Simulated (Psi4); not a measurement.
## Geometry relaxation of GaHClO (part 1 of 2)

GaHClO, multiplicity 2, SMILES [O][GaH][Cl], computed with BLYP/STO-3G, UKS, dispersion D3(BJ) (Psi4 1.11).

The geometry comes from this level: PBE0-D4/def2-TZVP.

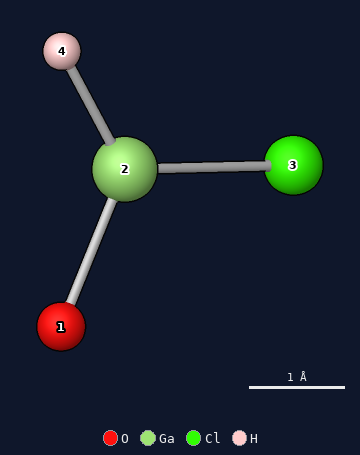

Figure 1. The starting structure (ball-and-stick view, seen at a tilt; atoms are numbered from 1 in the order of the input). Sticks mark near contacts.

Summary

| quantity | value |
| --- | --- |
| outcome | converged |
| total energy | −2432.191347 hartree |
| dispersion energy | −0.005456 hartree |
| basis functions | 33 |
| ⟨S²⟩ | 0.754 |
| dipole moment | 1.57 D |
| hardware | 1 thread of AMD EPYC (Zen 5), 32 GiB of memory available, shared host |
| wall time | 45 s |
| peak memory | 0.55 GiB |

Input file (clgaho_ase.py)
```python
import numpy as np
from ase.calculators.psi4 import Psi4
from ase.io import read
from ase.optimize import LBFGS

atoms = read('clgaho.xyz')
calc = Psi4(atoms=atoms, method='blyp-d3bj2b', basis='STO-3G', memory='1600MB', num_threads=1, charge=0, multiplicity=2, label='clgaho', reference='uks')
calc.psi4.set_options({'df_basis_scf': 'def2-universal-jkfit'})
atoms.calc = calc

opt = LBFGS(atoms)
done = opt.run(fmax=0.02, steps=40)
print('converged:', done)
for s, p in zip(atoms.symbols, atoms.positions):
    print(f'{s:2s} {p[0]:12.6f} {p[1]:12.6f} {p[2]:12.6f}')
```

File clgaho.xyz
```
4
ClGaHO
O     -1.739800    -0.117700    -0.212200
Ga     0.030900     0.144300    -0.061200
Cl     1.050700    -1.557300     0.708800
H      0.713700     1.470500    -0.455700
```

Command:
```bash
python clgaho_ase.py
```

Log
```
gradient() will perform analytic gradient computation.

   => Loading Basis Set <=

    Name: STO-3G
    Role: ORBITAL
    Keyword: BASIS

   => BLYP-D3(BJ): Empirical Dispersion <=

        s6 =       1.000000
        s8 =       2.699600
        a1 =       0.429800
        a2 =       4.235900

         ---------------------------------------------------------
                                   SCF
                              UKS Reference
                        1 Threads,   1525 MiB Core
         ---------------------------------------------------------

  ==> Geometry <==

    Molecular point group: c1
    Full point group: C1

    Geometry (in Angstrom), charge = 0, multiplicity = 2:

       Center              X                  Y                   Z               Mass
    ------------   -----------------  -----------------  -----------------  -----------------
         O           -1.676438527624     0.337178370023    -0.358528113564    15.994914619570
         GA          -0.214222280116     0.447550665681    -0.195055456255    68.925573500000
         CL           1.169011820950    -1.078986191701     0.561385621874    34.968852682000
         H            0.695440632142     1.478514219628    -0.448565319156     1.007825032230

  Running in c1 symmetry.

  Rotational constants: A =      1.02639  B =      0.10918  C =      0.09868 [cm^-1]
  Rotational constants: A =  30770.26338  B =   3273.02175  C =   2958.34380 [MHz]
  Nuclear repulsion =  254.340599273913369

  Charge       = 0
  Multiplicity = 2
  Electrons    = 57
  Nalpha       = 29
  Nbeta        = 28

  ==> Algorithm <==

  SCF Algorithm Type is DF.
  DIIS enabled.
  MOM disabled.
  Fractional occupation disabled.
  Guess Type is SAD.
  Energy threshold   = 1.00e-08
  Density threshold  = 1.00e-08
  Integral threshold = 1.00e-12

  ==> Primary Basis <==

  Basis Set: STO-3G
    Blend: STO-3G
    Number of shells: 17
    Number of basis functions: 33
    Number of Cartesian functions: 34
    Spherical Harmonics?: true
    Max angular momentum: 2

  ==> DFT Potential <==

   => LibXC <=

    Version 7.1.2

   => Composite Functional: BLYP-D3BJ2B <=

    BLYP GGA Exchange-Correlation Functional

    Deriv               =              1
    GGA                 =           TRUE
    Meta                =          FALSE

    Exchange Hybrid     =          FALSE
    MP2 Hybrid          =          FALSE

   => Exchange Functionals <=

    1.0000     XC_GGA_X_B88

   => Correlation Functionals <=

    1.0000     XC_GGA_C_LYP

   => LibXC Density Thresholds  <==

    XC_GGA_C_LYP:  1.00E-14
    XC_GGA_X_B88:  1.00E-15

   => Molecular Quadrature <=

    Radial Scheme          =       TREUTLER
    Pruning Scheme         =           NONE
    Nuclear Scheme         =       TREUTLER

    Blocking Scheme        =         OCTREE
    BS radius alpha        =              1
    Pruning alpha          =              1
    Radial Points          =             75
    Spherical Points       =            302
    Total Points           =          83529
    Total Blocks           =            694
    Max Points             =            256
    Max Functions          =             31
    Weights Tolerance      =       1.00E-15

   => Loading Basis Set <=

    Name: DEF2-UNIVERSAL-JKFIT
    Role: JKFIT
    Keyword: DF_BASIS_SCF

  ==> Integral Setup <==

  DFHelper Memory: AOs need 0.006 GiB; user supplied 1.062 GiB.
  SCF_SUBTYPE=INCORE selected. In-core MEM_DF algorithm will be used.
  Using in-core AOs.

  ==> MemDFJK: Density-Fitted J/K Matrices <==

    J tasked:                   Yes
    K tasked:                    No
    wK tasked:                   No
    Memory [MiB]:              1087
    Algorithm:                 Core
    Schwarz Cutoff:           1E-12
    Mask sparsity (%):       6.4279
    Fitting Condition:        1E-10

   => Auxiliary Basis Set <=

  Basis Set: DEF2-UNIVERSAL-JKFIT
    Blend: DEF2-UNIVERSAL-JKFIT
    Number of shells: 129
    Number of basis functions: 489
    Number of Cartesian functions: 639
    Spherical Harmonics?: true
    Max angular momentum: 5

  Cached 100.0% of DFT collocation blocks in 0.055 [GiB].

  Minimum eigenvalue in the overlap matrix is 2.2299249876E-01.
  Reciprocal condition number of the overlap matrix is 1.1976224981E-01.
    Using symmetric orthogonalization.

  ==> Pre-Iterations <==

  SCF Guess: Superposition of Atomic Densities via on-the-fly atomic UHF (no occupation information).

   -------------------------
    Irrep   Nso     Nmo
   -------------------------
     A         33      33
   -------------------------
    Total      33      33
   -------------------------

  ==> Iterations <==

                           Total Energy        Delta E     RMS |[F,P]|

   @DF-UKS iter SAD: -2430.57246556524751   -2.43057e+03   0.00000e+00
   @DF-UKS iter   1: -2431.24473062314155   -6.72265e-01   2.26381e-02 ADIIS/DIIS
   @DF-UKS iter   2: -2403.70222287595652    2.75425e+01   1.33067e-01 ADIIS
   @DF-UKS iter   3: -2430.11954267091824   -2.64173e+01   6.73280e-02 ADIIS/DIIS
   @DF-UKS iter   4: -2432.04797914761048   -1.92844e+00   1.16225e-02 ADIIS/DIIS
   @DF-UKS iter   5: -2432.10803685341216   -6.00577e-02   1.18182e-02 ADIIS/DIIS
   @DF-UKS iter   6: -2432.16309247238041   -5.50556e-02   5.54349e-03 ADIIS/DIIS
   @DF-UKS iter   7: -2432.17526045714294   -1.21680e-02   4.86140e-03 ADIIS/DIIS
   @DF-UKS iter   8: -2432.18871680715301   -1.34564e-02   2.06918e-03 ADIIS/DIIS
   @DF-UKS iter   9: -2432.19129791285832   -2.58111e-03   2.35595e-04 ADIIS/DIIS
   @DF-UKS iter  10: -2432.19134478550814   -4.68726e-05   5.09971e-05 DIIS
   @DF-UKS iter  11: -2432.19134660806776   -1.82256e-06   4.86988e-06 DIIS
   @DF-UKS iter  12: -2432.19134664268358   -3.46158e-08   7.27599e-07 DIIS
   @DF-UKS iter  13: -2432.19134664412923   -1.44564e-09   1.90869e-07 DIIS
   @DF-UKS iter  14: -2432.19134664416151   -3.22871e-11   2.24188e-08 DIIS
   @DF-UKS iter  15: -2432.19134664416197   -4.54747e-13   2.53346e-09 DIIS
  Energy and wave function converged.

  ==> Post-Iterations <==

   Electrons on quadrature grid:
      Nalpha   =   28.9999906860 ; deviation = -9.314e-06
      Nbeta    =   27.9999925699 ; deviation = -7.430e-06
      Ntotal   =   56.9999832559 ; deviation = -1.674e-05

   @Spin Contamination Metric:   3.884470230E-03
   @S^2 Expected:                7.500000000E-01
   @S^2 Observed:                7.538844702E-01
   @S   Expected:                5.000000000E-01
   @S   Observed:                5.000000000E-01

    Orbital Energies [Eh]
    ---------------------

    Alpha Occupied:

       1A   -367.536414     2A    -99.635107     3A    -44.392758
       4A    -40.333345     5A    -40.316864     6A    -40.304101
       7A    -18.597173     8A     -8.932908     9A     -6.790247
      10A     -6.776002    11A     -6.774811    12A     -5.089887
      13A     -3.482545    14A     -3.446972    15A     -3.417490
      16A     -0.913903    17A     -0.673229    18A     -0.421735
      19A     -0.344714    20A     -0.334755    21A     -0.314272
      22A     -0.301073    23A     -0.236104    24A     -0.229323
      25A     -0.225160    26A     -0.215731    27A     -0.183853
      28A     -0.178420    29A     -0.167150

    Alpha Virtual:

      30A     -0.002833    31A      0.071046    32A      0.188169
      33A      0.390872

    Beta Occupied:

       1A   -367.536445     2A    -99.634604     3A    -44.384736
       4A    -40.324540     5A    -40.308634     6A    -40.302084
       7A    -18.590572     8A     -8.932300     9A     -6.788693
      10A     -6.775726    11A     -6.774348    12A     -5.067233
      13A     -3.451806    14A     -3.418137    15A     -3.409003
      16A     -0.888745    17A     -0.669251    18A     -0.413330
      19A     -0.324451    20A     -0.305394    21A     -0.288718
      22A     -0.288386    23A     -0.230182    24A     -0.216638
      25A     -0.212390    26A     -0.200613    27A     -0.174738
      28A     -0.169956

    Beta Virtual:

      29A     -0.118016    30A      0.001137    31A      0.078019
      32A      0.197639    33A      0.398037

    Final Occupation by Irrep:
              A
    DOCC [    28 ]
    SOCC [     1 ]
    NA   [    29 ]
    NB   [    28 ]

  @DF-UKS Final Energy: -2432.19134664416197

   => Energetics <=

    Nuclear Repulsion Energy =            254.3405992739133694
    One-Electron Energy =               -3893.1956344784857720
    Two-Electron Energy =                1318.7777295142604999
    DFT Exchange-Correlation Energy =    -112.1085847192178733
    Empirical Dispersion Energy =          -0.0054562346324143
    VV10 Nonlocal Energy =                  0.0000000000000000
    Total Energy =                      -2432.1913466441619676

  UHF NO Occupations:
  HONO-2 :   27  A 1.9991651
  HONO-1 :   28  A 1.9991066
  HONO-0 :   29  A 1.0000000
  LUNO+0 :   30  A 0.0008934
  LUNO+1 :   31  A 0.0008349
  LUNO+2 :   32  A 0.0001813
  LUNO+3 :   33  A 0.0000334

Computation Completed

Properties will be evaluated at   0.000000,   0.000000,   0.000000 [a0]

Properties computed using the SCF density matrix

 Multipole Moments:

 ------------------------------------------------------------------------------------
     Multipole            Electronic (a.u.)      Nuclear  (a.u.)        Total (a.u.)
 ------------------------------------------------------------------------------------

 L = 1.  Multiply by 2.5417464519 to convert [e a0] to [Debye]
 Dipole X            :         -1.1962948            0.9755573           -0.2207375
 Dipole Y            :          1.0847136           -0.5532238            0.5314897
 Dipole Z            :         -0.5671721            0.3402380           -0.2269341
 Magnitude           :                                                    0.6186319

 ------------------------------------------------------------------------------------

	total time  =          2 seconds =       0.03 minutes

         ------------------------------------------------------------
                                   SCF GRAD
         ------------------------------------------------------------

  ==> Geometry <==

    Molecular point group: c1
    Full point group: C1

    Geometry (in Angstrom), charge = 0, multiplicity = 2:

       Center              X                  Y                   Z               Mass
    ------------   -----------------  -----------------  -----------------  -----------------
         O           -1.676438527624     0.337178370023    -0.358528113564    15.994914619570
         GA          -0.214222280116     0.447550665681    -0.195055456255    68.925573500000
         CL           1.169011820950    -1.078986191701     0.561385621874    34.968852682000
         H            0.695440632142     1.478514219628    -0.448565319156     1.007825032230

  Nuclear repulsion =  254.340599273913369

  ==> Basis Set <==

  Basis Set: STO-3G
    Blend: STO-3G
    Number of shells: 17
    Number of basis functions: 33
    Number of Cartesian functions: 34
    Spherical Harmonics?: true
    Max angular momentum: 2

  ==> DFJKGrad: Density-Fitted SCF Gradients <==

    Gradient:                    1
    J tasked:                  Yes
    K tasked:                   No
    wK tasked:                  No
    Integrals threads:           1
    Memory [MiB]:             1144
    Schwarz Cutoff:          1E-12
    Fitting Condition:       1E-10

   => Auxiliary Basis Set <=

  Basis Set: DEF2-UNIVERSAL-JKFIT
    Blend: DEF2-UNIVERSAL-JKFIT
    Number of shells: 129
    Number of basis functions: 489
    Number of Cartesian functions: 639
    Spherical Harmonics?: true
    Max angular momentum: 5

  ==> DFT Potential <==

   => LibXC <=

    Version 7.1.2

   => Composite Functional: BLYP-D3BJ2B <=

    BLYP GGA Exchange-Correlation Functional

    Deriv               =              1
    GGA                 =           TRUE
    Meta                =          FALSE

    Exchange Hybrid     =          FALSE
    MP2 Hybrid          =          FALSE

   => Exchange Functionals <=

    1.0000     XC_GGA_X_B88

   => Correlation Functionals <=

    1.0000     XC_GGA_C_LYP

   => LibXC Density Thresholds  <==

    XC_GGA_C_LYP:  1.00E-14
    XC_GGA_X_B88:  1.00E-15

   => Molecular Quadrature <=

    Radial Scheme          =       TREUTLER
    Pruning Scheme         =           NONE
    Nuclear Scheme         =       TREUTLER

    Blocking Scheme        =         OCTREE
    BS radius alpha        =              1
    Pruning alpha          =              1
    Radial Points          =             75
    Spherical Points       =            302
    Total Points           =          83529
    Total Blocks           =            694
    Max Points             =            256
    Max Functions          =             31
    Weights Tolerance      =       1.00E-15

  -Total Gradient:
     Atom            X                  Y                   Z
    ------   -----------------  -----------------  -----------------
       1        0.000055856610    -0.000130177011     0.000054041506
       2        0.000250950690    -0.000167044922     0.000101077475
       3        0.000216408868     0.000127028526    -0.000017602374
       4        0.000014866825     0.000071909271    -0.000026060155

	total time  =          0 seconds =       0.00 minutes
```
